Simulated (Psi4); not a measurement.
# Single-point calculation of AlCl2

System: AlCl2, multiplicity 2, SMILES [Cl][Al][Cl].
Method: MP2/aug-pcseg-2, UHF (Psi4 1.11).

A bond length was changed on purpose from its optimised value.

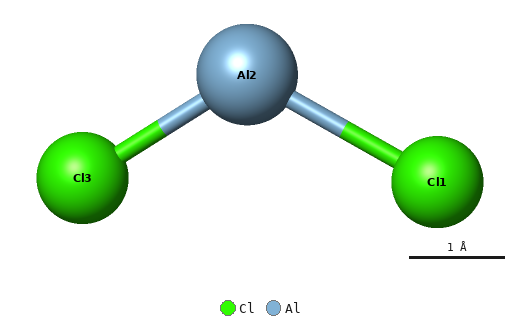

Figure 1. The input geometry (ball-and-stick view, seen at a tilt; atoms are numbered from 1 in the order of the input). Sticks mark near contacts. Bond lengths as drawn: Al–Cl 2.10 to 2.31 Å.

Input file (calc.inp)
```
memory 1.6 GB

molecule m {
  0 2
  Cl     1.555462     0.903055     0.940274
  Al    -0.432100     0.520700    -0.177200
  Cl    -0.953600    -1.453800    -0.674700
  symmetry c1
  no_reorient
  no_com
}

set {
  reference   uhf
  scf_type    disk_df
  freeze_core true
  mp2_type    df
}

e_tot, wfn = energy('mp2/aug-pcseg-2', return_wfn=True)
```

Hardware: 1 thread of Intel Xeon (Granite Rapids), 64 GiB of memory available, shared host.

Run as:
```bash
psi4 -i calc.inp -o calc.out -n 1
```

The program's output
```
Psi4 1.11 release

   => Loading Basis Set <=

    Name: AUG-PCSEG-2
    Role: ORBITAL
    Keyword: BASIS

         ---------------------------------------------------------
                                   SCF
                              UHF Reference
                        1 Threads,   1525 MiB Core
         ---------------------------------------------------------

  ==> Geometry <==

    Molecular point group: c1
    Full point group: C1

    Geometry (in Angstrom), charge = 0, multiplicity = 2:

       Center              X                  Y                   Z               Mass
    ------------   -----------------  -----------------  -----------------  -----------------
         CL           1.555462000000     0.903055000000     0.940274000000    34.968852682000
         AL          -0.432100000000     0.520700000000    -0.177200000000    26.981538530000
         CL          -0.953600000000    -1.453800000000    -0.674700000000    34.968852682000

  Running in c1 symmetry.

  Rotational constants: A =      0.66132  B =      0.06653  C =      0.06045 [cm^-1]
  Rotational constants: A =  19825.95325  B =   1994.59098  C =   1812.26771 [MHz]
  Nuclear repulsion =  146.441359678153646

  Charge       = 0
  Multiplicity = 2
  Electrons    = 47
  Nalpha       = 24
  Nbeta        = 23

  ==> Algorithm <==

  SCF Algorithm Type is DISK_DF.
  DIIS enabled.
  MOM disabled.
  Fractional occupation disabled.
  Guess Type is SAD.
  Energy threshold   = 1.00e-08
  Density threshold  = 1.00e-08
  Integral threshold = 1.00e-12

  ==> Primary Basis <==

  Basis Set: AUG-PCSEG-2
    Blend: AUG-PCSEG-2
    Number of shells: 48
    Number of basis functions: 150
    Number of Cartesian functions: 177
    Spherical Harmonics?: true
    Max angular momentum: 3

   => Loading Basis Set <=

    Name: (AUG-PCSEG-2 AUX)
    Role: JKFIT
    Keyword: DF_BASIS_SCF

  ==> Integral Setup <==

  ==> DiskDFJK: Density-Fitted J/K Matrices <==

    J tasked:                  Yes
    K tasked:                  Yes
    wK tasked:                  No
    Integrals threads:           1
    Memory [MiB]:             1144
    Algorithm:                Core
    Integral Cache:           NONE
    Schwarz Cutoff:          1E-12
    Fitting Condition:       1E-10

   => Auxiliary Basis Set <=

  Basis Set: (AUG-PCSEG-2 AUX)
    Blend: DEF2-UNIVERSAL-JKFIT
    Number of shells: 114
    Number of basis functions: 384
    Number of Cartesian functions: 465
    Spherical Harmonics?: true
    Max angular momentum: 4

  Minimum eigenvalue in the overlap matrix is 1.2890592609E-03.
  Reciprocal condition number of the overlap matrix is 2.3281046220E-04.
    Using symmetric orthogonalization.

  ==> Pre-Iterations <==

  SCF Guess: Superposition of Atomic Densities via on-the-fly atomic UHF (no occupation information).

   -------------------------
    Irrep   Nso     Nmo
   -------------------------
     A        150     150
   -------------------------
    Total     150     150
   -------------------------

  ==> Iterations <==

                           Total Energy        Delta E     RMS |[F,P]|

   @DF-UHF iter SAD: -1160.38138454122304   -1.16038e+03   0.00000e+00
   @DF-UHF iter   1: -1161.01647248920904   -6.35088e-01   1.79747e-03 ADIIS/DIIS
   @DF-UHF iter   2: -1161.05454620428804   -3.80737e-02   8.32040e-04 ADIIS/DIIS
   @DF-UHF iter   3: -1161.06207602505924   -7.52982e-03   1.49417e-04 ADIIS/DIIS
   @DF-UHF iter   4: -1161.06296622722789   -8.90202e-04   6.10392e-05 DIIS
   @DF-UHF iter   5: -1161.06317068621524   -2.04459e-04   1.91835e-05 DIIS
   @DF-UHF iter   6: -1161.06318764407229   -1.69579e-05   6.15297e-06 DIIS
   @DF-UHF iter   7: -1161.06318981498407   -2.17091e-06   2.27273e-06 DIIS
   @DF-UHF iter   8: -1161.06319014931137   -3.34327e-07   8.99165e-07 DIIS
   @DF-UHF iter   9: -1161.06319019716761   -4.78562e-08   4.37799e-07 DIIS
   @DF-UHF iter  10: -1161.06319021042509   -1.32575e-08   1.58506e-07 DIIS
   @DF-UHF iter  11: -1161.06319021210561   -1.68052e-09   5.01980e-08 DIIS
   @DF-UHF iter  12: -1161.06319021225704   -1.51431e-10   2.03970e-08 DIIS
   @DF-UHF iter  13: -1161.06319021228251   -2.54659e-11   8.51932e-09 DIIS
  Energy and wave function converged.

  ==> Post-Iterations <==

   @Spin Contamination Metric:   4.892432533E-03
   @S^2 Expected:                7.500000000E-01
   @S^2 Observed:                7.548924325E-01
   @S   Expected:                5.000000000E-01
   @S   Observed:                5.000000000E-01

    Orbital Energies [Eh]
    ---------------------

    Alpha Occupied:

       1A   -104.794318     2A   -104.770332     3A    -58.520764
       4A    -10.557407     5A    -10.530908     6A     -8.027289
       7A     -8.024407     8A     -8.024327     9A     -8.001247
      10A     -7.997994    11A     -7.997952    12A     -4.977201
      13A     -3.291947    14A     -3.289215    15A     -3.287108
      16A     -1.101582    17A     -1.060090    18A     -0.595875
      19A     -0.518184    20A     -0.493187    21A     -0.489714
      22A     -0.453666    23A     -0.452355    24A     -0.359417

    Alpha Virtual:

      25A      0.005058    26A      0.024004    27A      0.028108
      28A      0.035537    29A      0.040368    30A      0.085557
      31A      0.092233    32A      0.093792    33A      0.096132
      34A      0.108330    35A      0.112051    36A      0.112184
      37A      0.126250    38A      0.129711    39A      0.143540
      40A      0.147269    41A      0.162687    42A      0.166192
      43A      0.194432    44A      0.195837    45A      0.206687
      46A      0.208932    47A      0.215305    48A      0.249044
      49A      0.261815    50A      0.263611    51A      0.271982
      52A      0.293246    53A      0.300613    54A      0.302254
      55A      0.318451    56A      0.323672    57A      0.327704
      58A      0.330419    59A      0.367898    60A      0.387644
      61A      0.405297    62A      0.406916    63A      0.417014
      64A      0.461896    65A      0.526444    66A      0.540560
      67A      0.550857    68A      0.561524    69A      0.596407
      70A      0.623772    71A      0.631221    72A      0.647181
      73A      0.661294    74A      0.672844    75A      0.689562
      76A      0.692513    77A      0.697408    78A      0.699772
      79A      0.710622    80A      0.718807    81A      0.739469
      82A      0.744397    83A      0.786983    84A      0.794132
      85A      0.859684    86A      0.895546    87A      0.932962
      88A      0.954007    89A      0.974256    90A      0.977297
      91A      1.004497    92A      1.021914    93A      1.035339
      94A      1.039216    95A      1.052076    96A      1.053430
      97A      1.066906    98A      1.076396    99A      1.122935
     100A      1.148631   101A      1.182769   102A      1.213537
     103A      1.296856   104A      1.419152   105A      1.569265
     106A      1.662679   107A      1.670628   108A      1.735528
     109A      1.801536   110A      1.805100   111A      1.915995
     112A      1.986896   113A      2.560205   114A      2.568298
     115A      2.576459   116A      2.577465   117A      2.596810
     118A      2.598274   119A      2.607155   120A      2.612152
     121A      2.615250   122A      2.649458   123A      2.664983
     124A      2.671020   125A      2.683383   126A      2.696560
     127A      2.741250   128A      2.742331   129A      2.751832
     130A      2.861572   131A      3.048002   132A      3.126703
     133A      3.285746   134A      3.300604   135A      3.377220
     136A      3.488129   137A      3.569147   138A      4.094756
     139A      4.105561   140A      4.123371   141A      4.129412
     142A      4.143247   143A      4.146626   144A      4.173616
     145A      4.200359   146A      4.400257   147A      4.508360
     148A      9.802679   149A     33.604511   150A     34.002773

    Beta Occupied:

       1A   -104.793032     2A   -104.768729     3A    -58.514629
       4A    -10.555996     5A    -10.529202     6A     -8.023860
       7A     -8.023779     8A     -8.022157     9A     -7.997186
      10A     -7.997074    11A     -7.994968    12A     -4.964993
      13A     -3.284618    14A     -3.283081    15A     -3.278437
      16A     -1.091446    17A     -1.047503    18A     -0.568080
      19A     -0.496254    20A     -0.488553    21A     -0.480121
      22A     -0.452118    23A     -0.448419

    Beta Virtual:

      24A     -0.019210    25A      0.021144    26A      0.027455
      27A      0.029079    28A      0.054463    29A      0.058497
      30A      0.093935    31A      0.095637    32A      0.100053
      33A      0.108884    34A      0.111513    35A      0.113628
      36A      0.114910    37A      0.127910    38A      0.130319
      39A      0.145476    40A      0.151293    41A      0.165749
      42A      0.171077    43A      0.196458    44A      0.202059
      45A      0.210877    46A      0.218365    47A      0.226403
      48A      0.258754    49A      0.262944    50A      0.274420
      51A      0.277713    52A      0.299045    53A      0.304621
      54A      0.313009    55A      0.322771    56A      0.327515
      57A      0.345692    58A      0.348419    59A      0.368489
      60A      0.390894    61A      0.408293    62A      0.416466
      63A      0.430176    64A      0.472109    65A      0.533412
      66A      0.544912    67A      0.563732    68A      0.567293
      69A      0.606912    70A      0.627197    71A      0.632168
      72A      0.649982    73A      0.662165    74A      0.673377
      75A      0.693822    76A      0.696385    77A      0.700412
      78A      0.707798    79A      0.714586    80A      0.726542
      81A      0.742566    82A      0.744870    83A      0.791923
      84A      0.804761    85A      0.875006    86A      0.906152
      87A      0.949640    88A      0.964078    89A      0.979465
      90A      0.986307    91A      1.008692    92A      1.024559
      93A      1.040351    94A      1.049400    95A      1.055701
      96A      1.060747    97A      1.072069    98A      1.096661
      99A      1.133961   100A      1.154330   101A      1.196356
     102A      1.236971   103A      1.305116   104A      1.422568
     105A      1.571045   106A      1.684692   107A      1.693554
     108A      1.750390   109A      1.814797   110A      1.815640
     111A      1.927178   112A      2.001548   113A      2.563007
     114A      2.571627   115A      2.577094   116A      2.578354
     117A      2.600224   118A      2.601998   119A      2.608820
     120A      2.612937   121A      2.618029   122A      2.654217
     123A      2.671154   124A      2.674589   125A      2.688317
     126A      2.698595   127A      2.742621   128A      2.747717
     129A      2.753517   130A      2.864981   131A      3.054865
     132A      3.131829   133A      3.290894   134A      3.306223
     135A      3.380045   136A      3.491968   137A      3.573477
     138A      4.095223   139A      4.106090   140A      4.123723
     141A      4.130327   142A      4.145497   143A      4.148511
     144A      4.175327   145A      4.202598   146A      4.403290
     147A      4.511271   148A      9.816555   149A     33.606501
     150A     34.004643

    Final Occupation by Irrep:
              A
    DOCC [    23 ]
    SOCC [     1 ]
    NA   [    24 ]
    NB   [    23 ]

  @DF-UHF Final Energy: -1161.06319021228251

   => Energetics <=

    Nuclear Repulsion Energy =            146.4413596781536455
    One-Electron Energy =               -1900.2883760693389377
    Two-Electron Energy =                 592.7838261789027001
    Total Energy =                      -1161.0631902122825068

  UHF NO Occupations:
  HONO-2 :   22  A 1.9995654
  HONO-1 :   23  A 1.9983582
  HONO-0 :   24  A 1.0000000
  LUNO+0 :   25  A 0.0016418
  LUNO+1 :   26  A 0.0004346
  LUNO+2 :   27  A 0.0002269
  LUNO+3 :   28  A 0.0000517

Computation Completed

Properties will be evaluated at   0.000000,   0.000000,   0.000000 [a0]

Properties computed using the SCF density matrix

 Multipole Moments:

 ------------------------------------------------------------------------------------
     Multipole            Electronic (a.u.)      Nuclear  (a.u.)        Total (a.u.)
 ------------------------------------------------------------------------------------

 L = 1.  Multiply by 2.5417464519 to convert [e a0] to [Debye]
 Dipole X            :         -9.5436361            8.7198653           -0.8237708
 Dipole Y            :          5.3053286           -4.9011275            0.4042011
 Dipole Z            :         -4.5803003            4.1784830           -0.4018172
 Magnitude           :                                                    1.0017155

 ------------------------------------------------------------------------------------

	total time  =          2 seconds =       0.03 minutes

  //>>>>>>>>>>>>>>>>>>>>>>>>>>>>>>>>>>>//
  //               DFMP2               //
  //<<<<<<<<<<<<<<<<<<<<<<<<<<<<<<<<<<<//

   => Loading Basis Set <=

    Name: (AUG-PCSEG-2 AUX)
    Role: RIFIT
    Keyword: DF_BASIS_MP2

	 --------------------------------------------------------
	                          DF-MP2
	      2nd-Order Density-Fitted Moller-Plesset Theory
	              UMP2 Wavefunction,   1 Threads

	 --------------------------------------------------------

	 --------------------------------------------------------
	                 NBF =   150, NAUX =   417
	 --------------------------------------------------------
	   CLASS    FOCC     OCC    AOCC    AVIR     VIR    FVIR
	   ALPHA      15      24       9     126     126       0
	    BETA      15      23       8     127     127       0
	 --------------------------------------------------------

	-----------------------------------------------------------
	 ==================> DF-MP2 Energies <====================
	-----------------------------------------------------------
	 Reference Energy          =   -1161.0631902122825068 [Eh]
	 Singles Energy            =      -0.0000000000000000 [Eh]
	 Same-Spin Energy          =      -0.1068095696250634 [Eh]
	 Opposite-Spin Energy      =      -0.3080999083777416 [Eh]
	 Correlation Energy        =      -0.4149094780028050 [Eh]
	 Total Energy              =   -1161.4780996902852621 [Eh]
	-----------------------------------------------------------
	 ================> DF-SCS-MP2 Energies <==================
	-----------------------------------------------------------
	 SCS Same-Spin Scale       =       0.3333333333333333 [-]
	 SCS Opposite-Spin Scale   =       1.2000000000000000 [-]
	 SCS Same-Spin Energy      =      -0.0356031898750211 [Eh]
	 SCS Opposite-Spin Energy  =      -0.3697198900532899 [Eh]
	 SCS Correlation Energy    =      -0.4053230799283111 [Eh]
	 SCS Total Energy          =   -1161.4685132922109005 [Eh]
	-----------------------------------------------------------

	total time  =          0 seconds =       0.00 minutes

    Psi4 run time: 0:00:02.29
```

Summary

- outcome: converged
- total energy: −1161.478100 hartree
- SCF energy: −1161.063190 hartree
- MP2 energy: −1161.478100 hartree
- correlation energy: −0.414909 hartree
- basis functions: 150
- ⟨S²⟩: 0.755
- wall time: 3.3 s
- peak memory: 0.3 GiB
